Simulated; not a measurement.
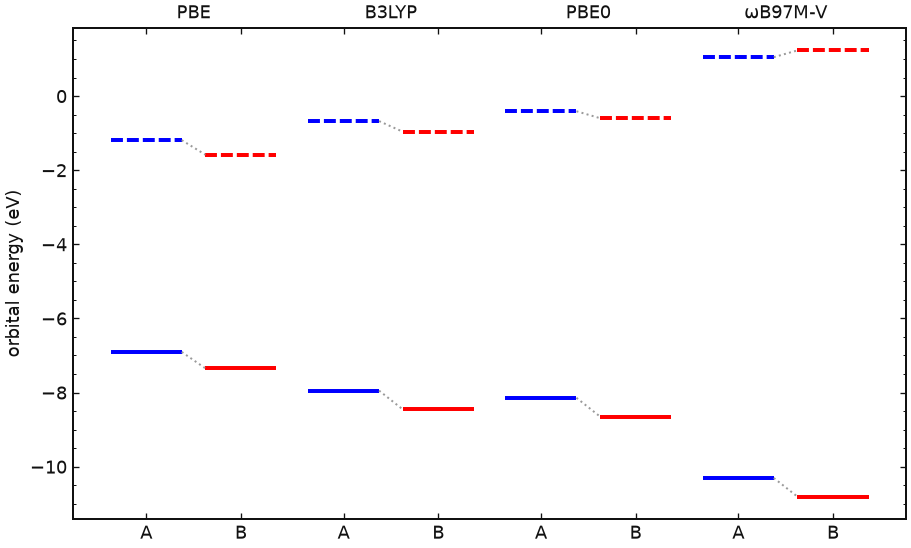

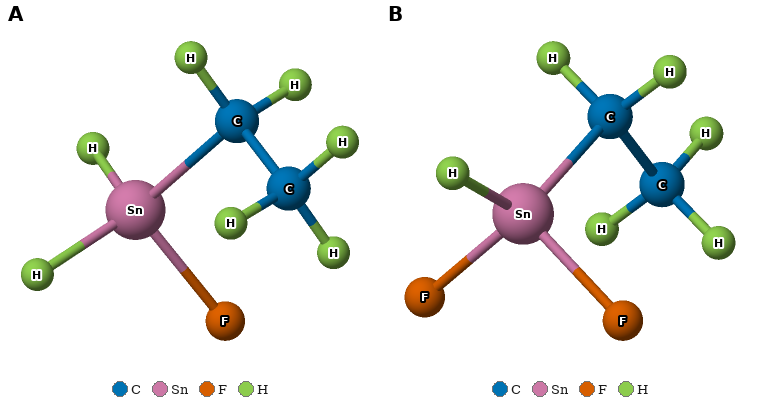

One change: A, C₂H₇FSn (SMILES C[CH2][SnH2][F]), becomes B, C₂H₆F₂Sn (SMILES C[CH2][SnH]([F])[F]). H on Sn is replaced by F. HOMO (solid) and LUMO (dashed) computed in def2-TZVPP at PBE0-D4/def2-TZVP geometries, both minima by their frequencies, gas phase. Empty levels above zero depend strongly on the basis.

### What does the change do to HOMO and LUMO?

PBE: the HOMO falls by 0.44 eV, the LUMO falls by 0.39 eV, and the separation goes from 5.71 to 5.76 eV. B3LYP: the HOMO falls by 0.51 eV, the LUMO falls by 0.29 eV, and the separation goes from 7.27 to 7.49 eV. PBE0: the HOMO falls by 0.51 eV, the LUMO falls by 0.19 eV, and the separation goes from 7.73 to 8.05 eV. ωB97M-V: the HOMO falls by 0.50 eV, the LUMO rises by 0.18 eV, and the separation goes from 11.36 to 12.04 eV.

### Do the functionals agree on the effect?

Not on every direction; the HOMO shift lies between −0.51 and −0.44 eV and the LUMO shift between −0.39 and 0.18 eV, while the separations themselves differ by up to 6.3 eV between functionals.

Caveats: core potentials past krypton; spin-orbit coupling is left out, and with Sn it can shift these values; one conformer of each flexible molecule.
